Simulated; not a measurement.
# Electron bands of 2H-WS₂ bilayer, 2H (AA')

2H-WS₂ bilayer, 2H (AA'), with a = 3.157 Å in the plane. These bands were taken from a PBE calculation by the program (a plane-wave cutoff of 420 eV and 18 × 18 × 1 k-points). Zero is the top of the valence band.

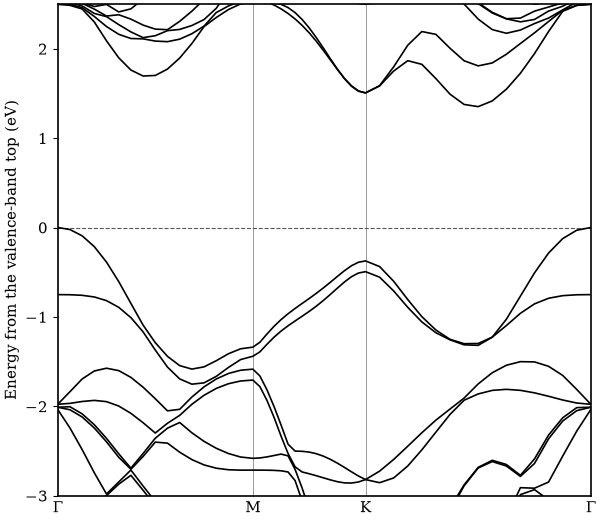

## Questions

1. Where on the path does the valence band peak?
2. Where is the bottom of the conduction band?
3. Is the gap on this path direct, and how large is it?

## Answers

1. At Γ.
2. Between K and Γ (about 50 % of the way from K).
3. Indirect, 1.35 eV; the smallest vertical gap is 1.88 eV.

Gaps from PBE tend to fall short of measured ones, often by a third or more. Spin–orbit coupling is left out.

Run time: 49 s on 2 threads of Intel Xeon at 2.50GHz (Skylake/Cascade Lake), shared host (SCF, bands and DOS, PBE-D3(BJ), WS2, 6 atoms, k-mesh 18×18×1, cutoff 420 eV).
